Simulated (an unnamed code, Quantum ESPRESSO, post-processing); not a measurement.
# honeycomb BAs, layer by layer, part 5 of 7

Aim: screening, gap and ionisation potential of honeycomb BAs against the number of layers.

Quantum ESPRESSO 7.5; plane-wave DFT, PBE, GBRV ultrasoft pseudopotentials; geometry by the unnamed code with PAW datasets.

So far. Step 7 (Band structure, 1 layer: no field): Along this path the valence top lies at K and the conduction bottom at K. Step 13 (Electrostatic potential, 2 layers): The slope in the vacuum is 0.100 eV/Å for an applied 0.10 V/Å, as it should be.

## Step 14: Bands along a path, 2 layers: no field

Contents of n2.f0.bands.in:

```
&control
  prefix = 'n2.f0.bands'
  outdir = './out'
  pseudo_dir = './pseudo'
  calculation = 'bands'
  tefield = .true.
  dipfield = .true.
/
&system
  ibrav = 0
  nat = 4
  ntyp = 2
  ecutwfc = 40
  ecutrho = 200
  occupations = 'smearing'
  smearing = 'fd'
  degauss = 0.004
  edir = 3
  emaxpos = 0.97
  eopreg = 0.04
  eamp = 0.0
  nbnd = 12
/
&electrons
  conv_thr = 1e-07
  mixing_beta = 0.4
  electron_maxstep = 120
  mixing_mode = 'local-TF'
/
ATOMIC_SPECIES
  As  74.9216  as_pbe_v1.uspp.F.UPF
  B   10.8100  b_pbe_v1.4.uspp.F.UPF
CELL_PARAMETERS angstrom
  3.37170381494439 -0.00000000000000 0.00000000000000
  -1.68585190747219 2.91998115777875 0.00000000000000
  0.00000000000000 0.00000000000000 20.30000000000000
ATOMIC_POSITIONS crystal
  As  0.666666666667 0.333333333333 0.400825733910
  B   0.333333333333 0.666666666667 0.400546501444
  As  0.333333333333 0.666666666667 0.599174583488
  B   0.666666666667 0.333333333333 0.599453181159
K_POINTS crystal_b
4
  0.0000000000 0.0000000000 0.0000000000 12
  0.5000000000 0.0000000000 0.0000000000 12
  0.3333333333 0.3333333333 0.0000000000 12
  0.0000000000 0.0000000000 0.0000000000 1
```

Launch:

```bash
cp -r out/n2.f0.save out/n2.f0.bands.save
cp out/n2.f0.xml out/n2.f0.bands.xml
OMP_NUM_THREADS=1 mpirun -n 4 pw.x -nk 4 -in n2.f0.bands.in > n2.f0.bands.out
```

The program printed:

```text
[banner, memory and clock lines left out]
Program PWSCF v.7.5 starts

          URL

     Presently no symmetry can be used with electric field

     Atomic positions and unit cell read from directory:
     ./out/n2.f0.bands.save/

     G-vector sticks info

     bravais-lattice index     =            0
     lattice parameter (alat)  =       6.3716  a.u.
     unit-cell volume          =    1348.7210 (a.u.)^3
     number of atoms/cell      =            4
     number of atomic types    =            2
     number of electrons       =        16.00
     number of Kohn-Sham states=           12
     kinetic-energy cutoff     =      40.0000  Ry
     charge density cutoff     =     200.0000  Ry
     Exchange-correlation=  SLA  PW   PBX  PBC
                           (   1   4   3   4   0   0   0)

     celldm(1)=   6.371597  celldm(2)=   0.000000  celldm(3)=   0.000000
     celldm(4)=   0.000000  celldm(5)=   0.000000  celldm(6)=   0.000000

     crystal axes: (cart. coord. in units of alat)
               a(1) = (   1.000000  -0.000000   0.000000 )
               a(2) = (  -0.500000   0.866025   0.000000 )
               a(3) = (   0.000000   0.000000   6.020695 )

     reciprocal axes: (cart. coord. in units 2 pi/alat)
               b(1) = (  1.000000  0.577350 -0.000000 )
               b(2) = (  0.000000  1.154701 -0.000000 )
               b(3) = ( -0.000000 -0.000000  0.166094 )

     PseudoPot. # 1 for As read from file:
     ./pseudo/as_pbe_v1.uspp.F.UPF
     Pseudo is Ultrasoft + core correction, Zval =  5.0
     Generated by new atomic code, or converted to UPF format
     Using radial grid of  875 points,  6 beta functions with:
                l(1) =   0
                l(2) =   0
                l(3) =   1
                l(4) =   1
                l(5) =   2
                l(6) =   2
     Q(r) pseudized with  8 coefficients,  rinner =    1.300   1.300   1.300
                                                       1.300   1.300

     PseudoPot. # 2 for B  read from file:
     ./pseudo/b_pbe_v1.4.uspp.F.UPF
     Pseudo is Ultrasoft + core correction, Zval =  3.0
     Generated by new atomic code, or converted to UPF format
     Using radial grid of  781 points,  4 beta functions with:
                l(1) =   0
                l(2) =   0
                l(3) =   1
                l(4) =   1
     Q(r) pseudized with  8 coefficients,  rinner =    1.100   1.100   1.100

     atomic species   valence    mass     pseudopotential
     As                5.00    74.92160     As( 1.00)
     B                 3.00    10.81000     B ( 1.00)

     No symmetry found

   Cartesian axes

     site n.     atom                  positions (alat units)
         1        As     tau(   1) = (   0.5000000   0.2886751   2.4132495  )
         2        B      tau(   2) = (  -0.0000000   0.5773503   2.4115683  )
         3        As     tau(   3) = (  -0.0000000   0.5773503   3.6074474  )
         4        B      tau(   4) = (   0.5000000   0.2886751   3.6091247  )

     number of k points=    37  Fermi-Dirac smearing, width (Ry)=  0.0040
                       cart. coord. in units 2pi/alat
        k(    1) = (   0.0000000   0.0000000   0.0000000), wk =   0.0540541
        k(    2) = (   0.0416667   0.0240563   0.0000000), wk =   0.0540541
        k(    3) = (   0.0833333   0.0481125   0.0000000), wk =   0.0540541
        k(    4) = (   0.1250000   0.0721688   0.0000000), wk =   0.0540541
        k(    5) = (   0.1666667   0.0962250   0.0000000), wk =   0.0540541
        k(    6) = (   0.2083333   0.1202813   0.0000000), wk =   0.0540541
        k(    7) = (   0.2500000   0.1443376   0.0000000), wk =   0.0540541
        k(    8) = (   0.2916667   0.1683938   0.0000000), wk =   0.0540541
        k(    9) = (   0.3333333   0.1924501   0.0000000), wk =   0.0540541
        k(   10) = (   0.3750000   0.2165064   0.0000000), wk =   0.0540541
        k(   11) = (   0.4166667   0.2405626   0.0000000), wk =   0.0540541
        k(   12) = (   0.4583333   0.2646189   0.0000000), wk =   0.0540541
        k(   13) = (   0.5000000   0.2886751   0.0000000), wk =   0.0540541
        k(   14) = (   0.4861111   0.3127314   0.0000000), wk =   0.0540541
        k(   15) = (   0.4722222   0.3367877   0.0000000), wk =   0.0540541
        k(   16) = (   0.4583333   0.3608439   0.0000000), wk =   0.0540541
        k(   17) = (   0.4444444   0.3849002   0.0000000), wk =   0.0540541
        k(   18) = (   0.4305556   0.4089564   0.0000000), wk =   0.0540541
        k(   19) = (   0.4166667   0.4330127   0.0000000), wk =   0.0540541
        k(   20) = (   0.4027778   0.4570690   0.0000000), wk =   0.0540541
        k(   21) = (   0.3888889   0.4811252   0.0000000), wk =   0.0540541
        k(   22) = (   0.3750000   0.5051815   0.0000000), wk =   0.0540541
        k(   23) = (   0.3611111   0.5292377   0.0000000), wk =   0.0540541
        k(   24) = (   0.3472222   0.5532940   0.0000000), wk =   0.0540541
        k(   25) = (   0.3333333   0.5773503   0.0000000), wk =   0.0540541
        k(   26) = (   0.3055556   0.5292377   0.0000000), wk =   0.0540541
        k(   27) = (   0.2777778   0.4811252   0.0000000), wk =   0.0540541
        k(   28) = (   0.2500000   0.4330127   0.0000000), wk =   0.0540541
        k(   29) = (   0.2222222   0.3849002   0.0000000), wk =   0.0540541
        k(   30) = (   0.1944444   0.3367877   0.0000000), wk =   0.0540541
        k(   31) = (   0.1666667   0.2886751   0.0000000), wk =   0.0540541
        k(   32) = (   0.1388889   0.2405626   0.0000000), wk =   0.0540541
        k(   33) = (   0.1111111   0.1924501   0.0000000), wk =   0.0540541
        k(   34) = (   0.0833333   0.1443376   0.0000000), wk =   0.0540541
        k(   35) = (   0.0555556   0.0962250   0.0000000), wk =   0.0540541
        k(   36) = (   0.0277778   0.0481125   0.0000000), wk =   0.0540541
        k(   37) = (   0.0000000   0.0000000   0.0000000), wk =   0.0540541

     Dense  grid:    64547 G-vectors     FFT dimensions: (  30,  30, 180)

     Smooth grid:    45989 G-vectors     FFT dimensions: (  25,  25, 160)

     The potential is recalculated from file :
     ./out/n2.f0.bands.save/charge-density

     negative rho (up, down):  2.117E-04 0.000E+00

     Adding external electric field

     Computed dipole along edir(3) :
        Dipole                0.0000 Ry au,          0.0000 Debye
        Dipole field          0.0000 Ry au,

        Potential amp.       -0.0000 Ry
        Total length         36.8270 bohr

     Starting wfcs are   16 randomized atomic wfcs

     Band Structure Calculation
     Davidson diagonalization with overlap

     ethr =  6.25E-10,  avg # of iterations = 44.5

     End of band structure calculation

          k = 0.0000 0.0000 0.0000 (  5705 PWs)   bands (ev):

   -15.2525 -15.1473  -5.7196  -4.8312  -2.8800  -2.8800  -2.8433  -2.8433
     2.3062   2.5067   2.7129   3.0276

          k = 0.0417 0.0241 0.0000 (  5763 PWs)   bands (ev):

   -15.2281 -15.1231  -5.6919  -4.8041  -3.0529  -3.0132  -2.9362  -2.8990
     2.3365   2.5787   2.7649   3.0565

          k = 0.0833 0.0481 0.0000 (  5801 PWs)   bands (ev):

   -15.1551 -15.0506  -5.6090  -4.7232  -3.5163  -3.4697  -3.0924  -3.0539
     2.4231   2.6457   2.7877   3.1395

          k = 0.1250 0.0722 0.0000 (  5803 PWs)   bands (ev):

   -15.0342 -14.9304  -5.4714  -4.5895  -4.1615  -4.1083  -3.3192  -3.2789
     2.5390   2.5478   2.6985   3.2806

          k = 0.1667 0.0962 0.0000 (  5813 PWs)   bands (ev):

   -14.8663 -14.7638  -5.2812  -4.9043  -4.8410  -4.4000  -3.5837  -3.5417
     2.3358   2.4495   2.7997   3.4801

          k = 0.2083 0.1203 0.0000 (  5817 PWs)   bands (ev):

   -14.6535 -14.5526  -5.6811  -5.6171  -5.0338  -4.1633  -3.8582  -3.8147
     2.0984   2.2299   3.0533   3.6910

          k = 0.2500 0.1443 0.0000 (  5807 PWs)   bands (ev):

   -14.3988 -14.3001  -6.4601  -6.3915  -4.7409  -4.1225  -4.0777  -3.8781
     1.8639   2.0064   3.1210   3.3690

          k = 0.2917 0.1684 0.0000 (  5775 PWs)   bands (ev):

   -14.1073 -14.0116  -7.2155  -7.1443  -4.4013  -4.3624  -4.3167  -3.5496
     1.6497   1.8004   2.3786   3.0526

          k = 0.3333 0.1925 0.0000 (  5773 PWs)   bands (ev):

   -13.7876 -13.6963  -7.9257  -7.8532  -4.5684  -4.5219  -4.0225  -3.1857
     1.4618   1.6163   1.6586   2.3704

          k = 0.3750 0.2165 0.0000 (  5757 PWs)   bands (ev):

   -13.4557 -13.3706  -8.5657  -8.4943  -4.7339  -4.6869  -3.6176  -2.8010
     0.9516   1.3248   1.4808   1.7226

          k = 0.4167 0.2406 0.0000 (  5755 PWs)   bands (ev):

   -13.1408 -13.0653  -9.0996  -9.0325  -4.8548  -4.8074  -3.2146  -2.4261
     0.3455   1.1446   1.2163   1.3802

          k = 0.4583 0.2646 0.0000 (  5772 PWs)   bands (ev):

   -12.8966 -12.8337  -9.4705  -9.4110  -4.9284  -4.8807  -2.8777  -2.1251
    -0.1090   0.7150   1.1512   1.3161

          k = 0.5000 0.2887 0.0000 (  5762 PWs)   bands (ev):

   -12.8001 -12.7447  -9.6066  -9.5521  -4.9530  -4.9053  -2.7342  -2.0035
    -0.2874   0.5454   1.1294   1.2949

          k = 0.4861 0.3127 0.0000 (  5760 PWs)   bands (ev):

   -12.7939 -12.7387  -9.6011  -9.5468  -5.0047  -4.9558  -2.7247  -1.9945
    -0.2886   0.5419   1.1996   1.3642

          k = 0.4722 0.3368 0.0000 (  5762 PWs)   bands (ev):

   -12.7754 -12.7208  -9.5847  -9.5311  -5.1518  -5.1000  -2.6961  -1.9674
    -0.2924   0.5310   1.4024   1.5647

          k = 0.4583 0.3608 0.0000 (  5746 PWs)   bands (ev):

   -12.7451 -12.6916  -9.5581  -9.5055  -5.3749  -5.3190  -2.6486  -1.9226
    -0.3003   0.5113   1.7182   1.8776

          k = 0.4444 0.3849 0.0000 (  5742 PWs)   bands (ev):

   -12.7036 -12.6516  -9.5222  -9.4711  -5.6501  -5.5897  -2.5822  -1.8605
    -0.3143   0.4809   2.1228   2.2794

          k = 0.4306 0.4090 0.0000 (  5732 PWs)   bands (ev):

   -12.6521 -12.6023  -9.4787  -9.4298  -5.9542  -5.8894  -2.4972  -1.7820
    -0.3372   0.4368   2.5925   2.7467

          k = 0.4167 0.4330 0.0000 (  5720 PWs)   bands (ev):

   -12.5923 -12.5454  -9.4300  -9.3839  -6.2669  -6.1982  -2.3938  -1.6885
    -0.3720   0.3761   3.1052   3.2575

          k = 0.4028 0.4571 0.0000 (  5710 PWs)   bands (ev):

   -12.5264 -12.4833  -9.3794  -9.3373  -6.5705  -6.4981  -2.2724  -1.5829
    -0.4208   0.2953   3.6385   3.7889

          k = 0.3889 0.4811 0.0000 (  5720 PWs)   bands (ev):

   -12.4576 -12.4196  -9.3316  -9.2948  -6.8482  -6.7725  -2.1338  -1.4715
    -0.4825   0.1921   4.1621   4.3126

          k = 0.3750 0.5052 0.0000 (  5722 PWs)   bands (ev):

   -12.3903 -12.3589  -9.2923  -9.2623  -7.0835  -7.0050  -1.9791  -1.3684
    -0.5469   0.0651   4.5544   4.7871

          k = 0.3611 0.5292 0.0000 (  5744 PWs)   bands (ev):

   -12.3305 -12.3074  -9.2664  -9.2449  -7.2611  -7.1800  -1.8105  -1.3064
    -0.5839  -0.0845   4.4949   5.1088

          k = 0.3472 0.5533 0.0000 (  5758 PWs)   bands (ev):

   -12.2855 -12.2729  -9.2548  -9.2434  -7.3692  -7.2865  -1.6327  -1.3329
    -0.5459  -0.2512   4.4132   5.3513

          k = 0.3333 0.5774 0.0000 (  5736 PWs)   bands (ev):

   -12.2640 -12.2640  -9.2500  -9.2500  -7.4043  -7.3211  -1.4581  -1.4581
    -0.4202  -0.4202   4.3854   5.4298

          k = 0.3056 0.5292 0.0000 (  5728 PWs)   bands (ev):

   -12.3526 -12.3238  -9.2222  -9.1980  -7.2844  -7.2030  -1.8813  -1.3123
    -0.5571  -0.0113   4.4875   5.2507

          k = 0.2778 0.4811 0.0000 (  5728 PWs)   bands (ev):

   -12.5947 -12.5398  -9.0432  -8.9985  -6.9862  -6.9086  -2.4023  -1.6662
    -0.1688   0.5108   4.7285   4.8921

          k = 0.2500 0.4330 0.0000 (  5734 PWs)   bands (ev):

   -12.9474 -12.8744  -8.6836  -8.6263  -6.5785  -6.5051  -2.9479  -2.1610
     0.4160   1.1089   4.4477   4.4785

          k = 0.2222 0.3849 0.0000 (  5744 PWs)   bands (ev):

   -13.3482 -13.2640  -8.1747  -8.1112  -6.1003  -6.0315  -3.4802  -2.6637
     1.0851   1.7679   4.0408   4.0679

          k = 0.1944 0.3368 0.0000 (  5761 PWs)   bands (ev):

   -13.7505 -13.6592  -7.5522  -7.4864  -5.5774  -5.5134  -3.9766  -3.1390
     1.8130   2.4742   3.6673   3.6921

          k = 0.1667 0.2887 0.0000 (  5767 PWs)   bands (ev):

   -14.1263 -14.0302  -6.8433  -6.7777  -5.0319  -4.9731  -4.4230  -3.5696
     2.5792   3.1924   3.3671   3.3744

          k = 0.1389 0.2406 0.0000 (  5787 PWs)   bands (ev):

   -14.4591 -14.3598  -6.0704  -6.0069  -4.8103  -4.4883  -4.4349  -3.9453
     3.0811   3.0823   3.3178   3.4013

          k = 0.1111 0.1925 0.0000 (  5807 PWs)   bands (ev):

   -14.7396 -14.6380  -5.2583  -5.2094  -5.1216  -4.2590  -3.9756  -3.9276
     2.8713   2.9182   3.0180   3.6234

          k = 0.0833 0.1443 0.0000 (  5799 PWs)   bands (ev):

   -14.9620 -14.8587  -5.3893  -4.5162  -4.4331  -4.3851  -3.5273  -3.4840
     2.6470   2.8045   2.8844   3.3671

          k = 0.0556 0.0962 0.0000 (  5781 PWs)   bands (ev):

   -15.1228 -15.0184  -5.5722  -4.6873  -3.6850  -3.6367  -3.1777  -3.1382
     2.4623   2.7202   2.8384   3.1787

          k = 0.0278 0.0481 0.0000 (  5787 PWs)   bands (ev):

   -15.2200 -15.1150  -5.6826  -4.7951  -3.1069  -3.0663  -2.9559  -2.9185
     2.3465   2.5989   2.7784   3.0661

          k = 0.0000 0.0000 0.0000 (  5705 PWs)   bands (ev):

   -15.2525 -15.1473  -5.7196  -4.8312  -2.8800  -2.8800  -2.8433  -2.8433
     2.3062   2.5067   2.7129   3.0276

     XML data file, pseudopotentials, collected wavefunctions

```

Read from the output:

* dipole along the normal: 0 e·Å
* valence top, on the run's zero: -1.306 eV
* conduction bottom, on the run's zero: -0.5839 eV
* gap by band count: 0.7225 eV

Band numbers count within the set of bands kept for display. Electronic bands along the path, in eV, zero at the highest filled level of the SCF mesh; v1 is the highest filled band, c1 the lowest empty one:

```csv
point,v4,v3,v2,v1,c1,c2,c3,c4
Γ,-1.42,-1.42,-1.39,-1.39,3.76,3.96,4.17,4.49
M,-3.49,-3.45,-1.28,-0.55,1.17,2.00,2.59,2.75
K,-5.95,-5.86,0.00,0.00,1.04,1.04,5.84,6.89
Γ,-1.42,-1.42,-1.39,-1.39,3.76,3.96,4.17,4.49
```

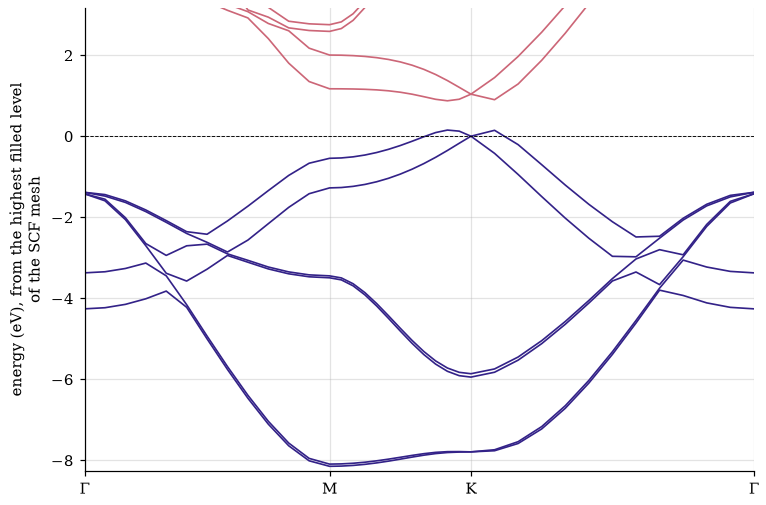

Electronic bands along the path; lines of filled and empty bands in two colours.

Along this path the valence top lies near K and the conduction bottom near K.

## Step 15: Polarisability from the dipole between 0 and 0.1 V/A, 2 layers

Numbers from this step:

- change of slope in the vacuum: 0.09999 eV/Å
- polarisability a cell: 4.647 Å³
- sheet polarisability 4πα/A: 5.931 Å

Table of change of the potential energy, second field less first by z:

| z (Å) | change of the potential energy, second field less first (eV) |
| --- | --- |
| 0 | -0.359 |
| 2 | -0.518 |
| 4 | -0.318 |
| 6 | -0.124 |
| 8 | -0.0463 |
| 10 | -0.00700 |
| 12 | 0.0438 |
| 14 | 0.1000 |
| 16 | 0.289 |
| 18 | 0.489 |
| 20 | 0.142 |

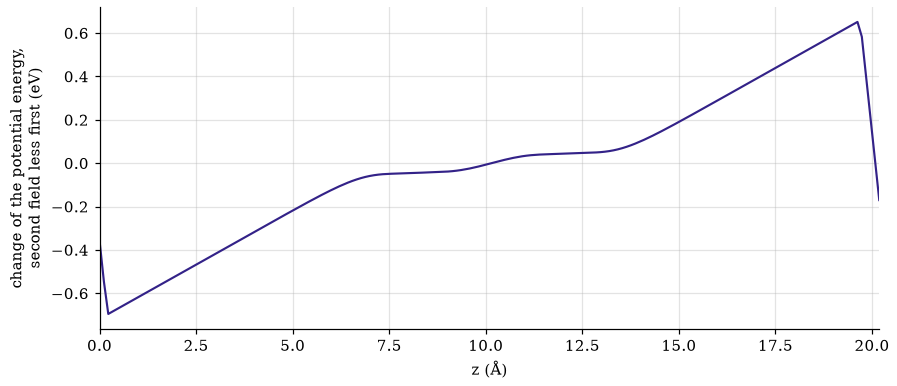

Change of the potential energy, second field less first against z.

(Part 5 of 7 ends here.)

[Logs are printed without paths, hosts, clocks, repeated set-up lines and the standing remarks that a program may print on its own settings, such as how far it seeks lower states.]

[Hosts, paths, dates, database ids (printed as entryN), source tags and the programs' standing remarks are cut or masked in the printed files.]

[Maps of the electrostatic potential energy from the unnamed code leave out the sawtooth potential of an applied field or a dipole correction, so their vacuum need not be flat; planar profiles and work functions include it.]
